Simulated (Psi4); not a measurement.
**Single-point calculation of PF3**

- system: PF3
- method: PBE/6-311+G**, RKS (Psi4 1.11)

The geometry comes from this level: PBE0-D4/def2-TZVP.

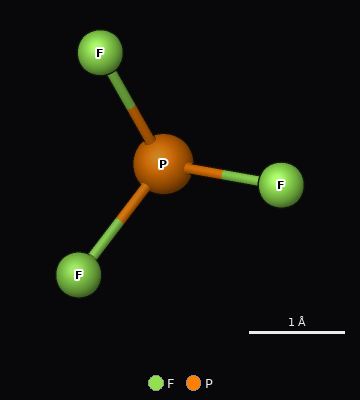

**Figure 1.** The structure (ball-and-stick view, seen at a tilt). Bond lengths as drawn: F–P 1.57 Å.

Input file (calc.in)
```
memory 1.6 GB

molecule {
  0 1
  F      0.834400    -0.663200     0.874500
  P     -0.297500     0.314600     0.392300
  F     -1.061900    -0.696500    -0.536900
  F      0.525000     1.045200    -0.730000
  symmetry c1
}

set basis 6-311+G**
set scf_type df
set scf_initial_accelerator none

e_tot, wfn = energy("pbe", return_wfn=True)
print_variables()
```

Hardware: 1 thread of AMD EPYC (Zen 5), 16 GiB of memory available, shared host.

Command:
```bash
psi4 calc.in calc.out -n 1
```

Output
```
Psi4 1.11 release

   => Loading Basis Set <=

    Name: 6-311+G**
    Role: ORBITAL
    Keyword: BASIS

         ---------------------------------------------------------
                                   SCF
                              RKS Reference
                        1 Threads,   1525 MiB Core
         ---------------------------------------------------------

  ==> Geometry <==

    Molecular point group: c1
    Full point group: C1

    Geometry (in Angstrom), charge = 0, multiplicity = 1:

       Center              X                  Y                   Z               Mass
    ------------   -----------------  -----------------  -----------------  -----------------
         F            0.874899157753    -0.706048605211     0.821117161124    18.998403162730
         P           -0.257000842247     0.271751394789     0.338917161124    30.973761998420
         F           -1.021400842247    -0.739348605211    -0.590282838876    18.998403162730
         F            0.565499157753     1.002351394789    -0.783382838876    18.998403162730

  Running in c1 symmetry.

  Rotational constants: A =      0.25828  B =      0.25827  C =      0.15876 [cm^-1]
  Rotational constants: A =   7743.11269  B =   7742.64727  C =   4759.56530 [MHz]
  Nuclear repulsion =  190.762092500676346

  Charge       = 0
  Multiplicity = 1
  Electrons    = 42
  Nalpha       = 21
  Nbeta        = 21

  ==> Algorithm <==

  SCF Algorithm Type is DF.
  DIIS enabled.
  MOM disabled.
  Fractional occupation disabled.
  Guess Type is SAD.
  Energy threshold   = 1.00e-06
  Density threshold  = 1.00e-06
  Integral threshold = 1.00e-12

  ==> Primary Basis <==

  Basis Set: 6-311+G**
    Blend: 6-311+G**
    Number of shells: 44
    Number of basis functions: 96
    Number of Cartesian functions: 100
    Spherical Harmonics?: true
    Max angular momentum: 2

  ==> DFT Potential <==

   => LibXC <=

    Version 7.1.2

   => Composite Functional: PBE <=

    PBE GGA Exchange-Correlation Functional

    Deriv               =              1
    GGA                 =           TRUE
    Meta                =          FALSE

    Exchange Hybrid     =          FALSE
    MP2 Hybrid          =          FALSE

   => Exchange Functionals <=

    1.0000     XC_GGA_X_PBE

   => Correlation Functionals <=

    1.0000     XC_GGA_C_PBE

   => LibXC Density Thresholds  <==

    XC_GGA_C_PBE:  1.00E-12
    XC_GGA_X_PBE:  1.00E-15

   => Molecular Quadrature <=

    Radial Scheme          =       TREUTLER
    Pruning Scheme         =           NONE
    Nuclear Scheme         =       TREUTLER

    Blocking Scheme        =         OCTREE
    BS radius alpha        =              1
    Pruning alpha          =              1
    Radial Points          =             75
    Spherical Points       =            302
    Total Points           =          88462
    Total Blocks           =            705
    Max Points             =            256
    Max Functions          =             95
    Weights Tolerance      =       1.00E-15

   => Loading Basis Set <=

    Name: (6-311+G** AUX)
    Role: JKFIT
    Keyword: DF_BASIS_SCF

  ==> Integral Setup <==

  DFHelper Memory: AOs need 0.034 GiB; user supplied 0.935 GiB.
  SCF_SUBTYPE=INCORE selected. In-core MEM_DF algorithm will be used.
  Using in-core AOs.

  ==> MemDFJK: Density-Fitted J/K Matrices <==

    J tasked:                   Yes
    K tasked:                    No
    wK tasked:                   No
    Memory [MiB]:               957
    Algorithm:                 Core
    Schwarz Cutoff:           1E-12
    Mask sparsity (%):       2.3872
    Fitting Condition:        1E-10

   => Auxiliary Basis Set <=

  Basis Set: (6-311+G** AUX)
    Blend: HEAVY-AUG-CC-PVTZ-JKFIT
    Number of shells: 132
    Number of basis functions: 458
    Number of Cartesian functions: 573
    Spherical Harmonics?: true
    Max angular momentum: 4

  Cached 100.0% of DFT collocation blocks in 0.182 [GiB].

  Minimum eigenvalue in the overlap matrix is 2.2646132342E-03.
  Reciprocal condition number of the overlap matrix is 3.5827565046E-04.
    Using symmetric orthogonalization.

  ==> Pre-Iterations <==

  SCF Guess: Superposition of Atomic Densities via on-the-fly atomic UHF (no occupation information).

   -------------------------
    Irrep   Nso     Nmo
   -------------------------
     A         96      96
   -------------------------
    Total      96      96
   -------------------------

  ==> Iterations <==

                           Total Energy        Delta E     RMS |[F,P]|

   @DF-RKS iter SAD:  -640.46808496034271   -6.40468e+02   0.00000e+00
   @DF-RKS iter   1:  -640.51575379691292   -4.76688e-02   7.20147e-03 DIIS
   @DF-RKS iter   2:  -640.17339436675377    3.42359e-01   1.29958e-02 DIIS
   @DF-RKS iter   3:  -640.62696537848137   -4.53571e-01   1.65017e-03 DIIS
   @DF-RKS iter   4:  -640.63404583154454   -7.08045e-03   1.25805e-04 DIIS
   @DF-RKS iter   5:  -640.63409548744539   -4.96559e-05   4.20910e-05 DIIS
   @DF-RKS iter   6:  -640.63410130317504   -5.81573e-06   6.51073e-06 DIIS
   @DF-RKS iter   7:  -640.63410141344639   -1.10271e-07   2.20286e-06 DIIS
   @DF-RKS iter   8:  -640.63410142675843   -1.33120e-08   4.75013e-07 DIIS
  Energy and wave function converged.

  ==> Post-Iterations <==

   Electrons on quadrature grid:
      Ntotal   =   41.9999959314 ; deviation = -4.069e-06

    Orbital Energies [Eh]
    ---------------------

    Doubly Occupied:

       1A    -76.451813     2A    -24.300312     3A    -24.300308
       4A    -24.300289     5A     -6.454002     6A     -4.672319
       7A     -4.672319     8A     -4.663763     9A     -1.198082
      10A     -1.144666    11A     -1.144645    12A     -0.624374
      13A     -0.517533    14A     -0.517526    15A     -0.481700
      16A     -0.441447    17A     -0.441437    18A     -0.402556
      19A     -0.402544    20A     -0.388470    21A     -0.295572

    Virtual:

      22A     -0.054067    23A     -0.054064    24A      0.006779
      25A      0.015740    26A      0.045979    27A      0.045980
      28A      0.091382    29A      0.184402    30A      0.185428
      31A      0.185433    32A      0.193606    33A      0.193609
      34A      0.218735    35A      0.252530    36A      0.252534
      37A      0.267672    38A      0.287095    39A      0.299604
      40A      0.299797    41A      0.299800    42A      0.404598
      43A      0.404611    44A      0.565898    45A      0.565902
      46A      0.584755    47A      0.754177    48A      0.847473
      49A      0.847521    50A      1.188837    51A      1.188845
      52A      1.214193    53A      1.247239    54A      1.247252
      55A      1.275936    56A      1.314545    57A      1.316253
      58A      1.316267    59A      1.535928    60A      1.535936
      61A      1.547945    62A      1.825500    63A      1.825508
      64A      1.832057    65A      3.576018    66A      3.609573
      67A      3.609596    68A      3.613173    69A      3.614219
      70A      3.618400    71A      3.618417    72A      3.633964
      73A      3.634000    74A      3.724267    75A      3.724296
      76A      3.749969    77A      3.874878    78A      4.107739
      79A      4.107802    80A      6.027750    81A      6.030565
      82A      6.030588    83A      6.095527    84A      6.124398
      85A      6.124449    86A      6.167877    87A      6.241142
      88A      6.241195    89A      6.959830    90A     13.599886
      91A     13.599910    92A     13.659718    93A     66.261170
      94A     66.261194    95A     66.270684    96A    162.407656

    Final Occupation by Irrep:
              A
    DOCC [    21 ]
    NA   [    21 ]
    NB   [    21 ]

  @DF-RKS Final Energy:  -640.63410142675843

   => Energetics <=

    Nuclear Repulsion Energy =            190.7620925006763457
    One-Electron Energy =               -1268.5745556790254795
    Two-Electron Energy =                 491.4715812111867308
    DFT Exchange-Correlation Energy =     -54.2932194595959956
    Empirical Dispersion Energy =           0.0000000000000000
    VV10 Nonlocal Energy =                  0.0000000000000000
    Total Energy =                       -640.6341014267584342

Computation Completed

Properties will be evaluated at   0.000000,   0.000000,   0.000000 [a0]

Properties computed using the SCF density matrix

 Multipole Moments:

 ------------------------------------------------------------------------------------
     Multipole            Electronic (a.u.)      Nuclear  (a.u.)        Total (a.u.)
 ------------------------------------------------------------------------------------

 L = 1.  Multiply by 2.5417464519 to convert [e a0] to [Debye]
 Dipole X            :         -0.0780074           -0.1588038           -0.2368113
 Dipole Y            :          0.0826519            0.1679184            0.2505703
 Dipole Z            :          0.1030752            0.2094209            0.3124961
 Magnitude           :                                                    0.4653159

 ------------------------------------------------------------------------------------

	total time  =          2 seconds =       0.03 minutes

  Variable Map:
  ----------------------------------------------------------------------------
  "CURRENT ENERGY"              =>    -640.634101426758
  "CURRENT REFERENCE ENERGY"    =>    -640.634101426758
  "DD SOLVATION ENERGY"         =>       0.000000000000
  "DFT FUNCTIONAL TOTAL ENERGY" =>    -640.634101426758
  "DFT TOTAL ENERGY"            =>    -640.634101426758
  "DFT VV10 ENERGY"             =>       0.000000000000
  "DFT XC ENERGY"               =>     -54.293219459596
  "GRID ELECTRONS ALPHA"        =>      20.999997965709
  "GRID ELECTRONS BETA"         =>      20.999997965709
  "GRID ELECTRONS TOTAL"        =>      41.999995931419
  "NUCLEAR REPULSION ENERGY"    =>     190.762092500676
  "ONE-ELECTRON ENERGY"         =>   -1268.574555679025
  "PCM POLARIZATION ENERGY"     =>       0.000000000000
  "PE ENERGY"                   =>       0.000000000000
  "SCF ITERATION ENERGY"        =>    -640.634101426758
  "SCF ITERATIONS"              =>       8.000000000000
  "SCF TOTAL ENERGY"            =>    -640.634101426758
  "TWO-ELECTRON ENERGY"         =>     491.471581211187
  "XC GRID RADIAL POINTS"       =>      75.000000000000
  "XC GRID SPHERICAL POINTS"    =>     302.000000000000
  "XC GRID TOTAL POINTS"        =>   88462.000000000000

  Array Variable Map:
  ----------------------------------------------------------------------------
  "CURRENT DIPOLE"              =>      -0.236811269281 ... 0.312496079499 1 by 3
  "SCF DIPOLE"                  =>      -0.236811269281 ... 0.312496079499 1 by 3
  "SCF TOTAL ENERGIES"          =>    -640.468084960343 ... -640.634101426758 1 by 9

    Psi4 run time: 0:00:01.81
```

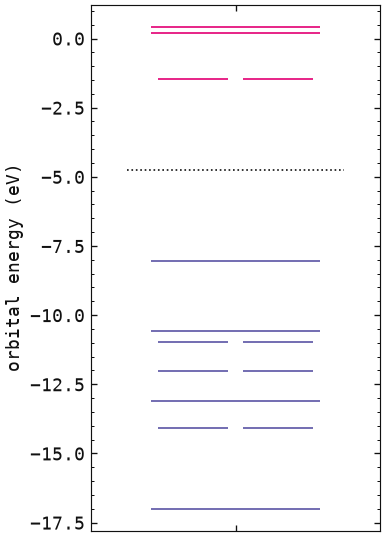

**Figure 2.** Orbital energies near the frontier; the dotted line parts filled from empty levels, and levels within 0.02 eV of each other stand side by side. Highest filled −8.04 eV, lowest empty −1.47 eV, 6.57 eV apart.

Summary

| quantity | value |
| --- | --- |
| outcome | converged |
| total energy | −640.634101 hartree |
| basis functions | 96 |
| HOMO | −8.04 eV |
| LUMO | −1.47 eV |
| dipole moment | 1.18 D |
| wall time | 2.5 s |
| peak memory | 0.39 GiB |
